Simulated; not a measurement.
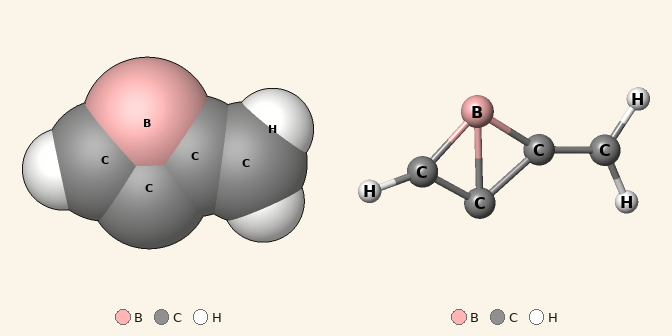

The same structure drawn twice, from different directions.

Computed geometry: PBE-D4/def2-SVP optimisation. No frequency run is at hand to confirm it as a minimum.

### Which formula does it have?

C₄H₃B, 8 atoms: 4 carbon, 3 hydrogen and 1 boron.

### Give the symmetry (Schoenflies symbol).

Cs.

### How many sets of symmetry-equivalent atoms are there?

8: 1 B, 1 C, 1 C, 1 C, 1 C, 1 H, 1 H, 1 H.

### Count the bonded pairs by element.

3 C–B, 3 C–C, 3 C–H. Sticks follow a distance rule.

Timing: the calculation behind this (8 atoms in its input) needed 33 s of wall time on 2 threads of Arm Neoverse V1. The host was shared with other jobs. The program was a development build.
